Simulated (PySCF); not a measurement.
## Electronic structure of C7H9NOSi (SMILES N#CCCOC1=C[SiH2]C=C1) in real space

The calculation's input:

```
{"job": {"kind": "nmr", "xc": "PBE0", "basis": "pcSseg-1"}, "charge": 0, "multiplicity": 1}
N      4.755384     0.980642    -1.091920
C      3.960496     0.483822    -0.438610
C      2.946113    -0.134524     0.373747
C      1.546884     0.230501    -0.131110
O      0.617122    -0.410625     0.709099
C     -0.703187    -0.221198     0.440844
C     -1.272938     0.505930    -0.535187
Si    -3.137369     0.374278    -0.386272
C     -2.915682    -0.749315     1.115475
C     -1.614098    -0.915425     1.354491
H      3.074668    -1.219907     0.345076
H      3.061449     0.199146     1.408500
H      1.418421    -0.105068    -1.170320
H      1.403437     1.320203    -0.098817
H     -0.710154     1.059559    -1.265905
H     -3.778150    -0.305479    -1.513316
H     -3.801170     1.636408    -0.055846
H     -3.674072    -1.212436     1.723499
H     -1.186957    -1.507260     2.150451
```

Launched as:

```sh
OMP_NUM_THREADS=1 python probes_run.py task.json out
```

Geometry: GFN2-xTB.

Level of theory: PySCF 2.14.0, PBE0/pcSseg-1, SCF density, gas phase, non-relativistic.

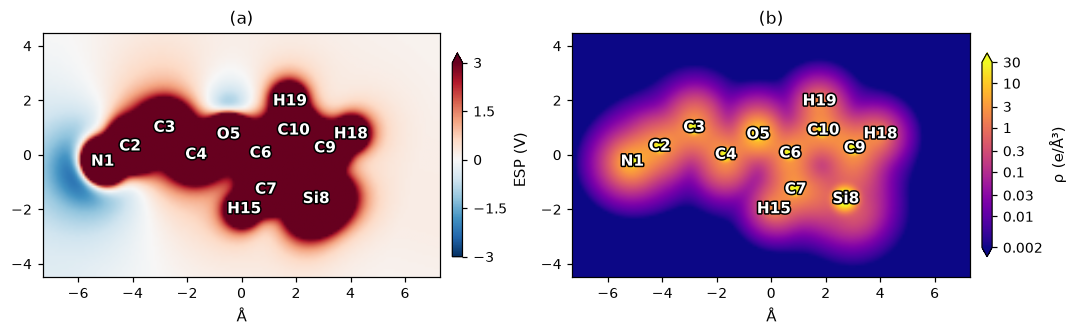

Figure 1. (a) electrostatic potential; (b) electron density on the plane of atoms C4, O5 and C6.

**What do the fields say about this system?**

The section cuts through N, C, O, Si and H sites.
C–N (1.14 Å): the density is about 3.6 e/Å³ at the midpoint.
C–C (1.33 Å): ρ is about 2.3 e/Å³ halfway.
C–O (1.36 Å): ρ at the midpoint is about 2.3 e/Å³, with its minimum of 2 e/Å³ about 0.5 Å from C.
C–Si (1.87 Å): ρ is about 0.93 e/Å³ halfway.
C–H (1.08 Å): ρ at the midpoint is about 2 e/Å³.
In this plane, outside the dense part of the molecule, the potential is most negative (−2.2 V) near N1.

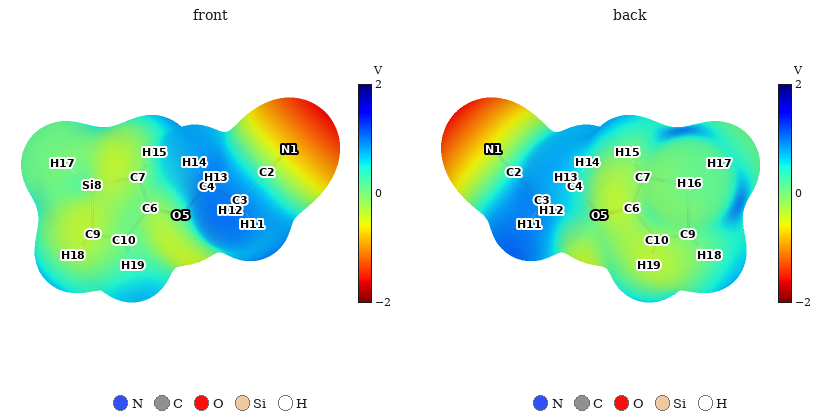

Figure 2. The electrostatic potential painted on the density surface at 0.001 e/bohr³, seen from the front and from behind; red is negative and blue positive.

**Where is the surface potential most negative and most positive?**

The most negative region (about −1.6 V) lies over N1, the most positive (about +1.1 V) over H11 and H12. N1 is a likely acceptor of a hydrogen bond.

**What dipole moment does the calculation give?**

Its dipole moment is 3.13 D.

The PBE0/pcSseg-1 NMR shielding run behind this (19 atoms in its input) took 63 s of wall time on one thread of Arm Neoverse V1, with a peak memory of 1 GiB. The host was shared, so the time is rough.
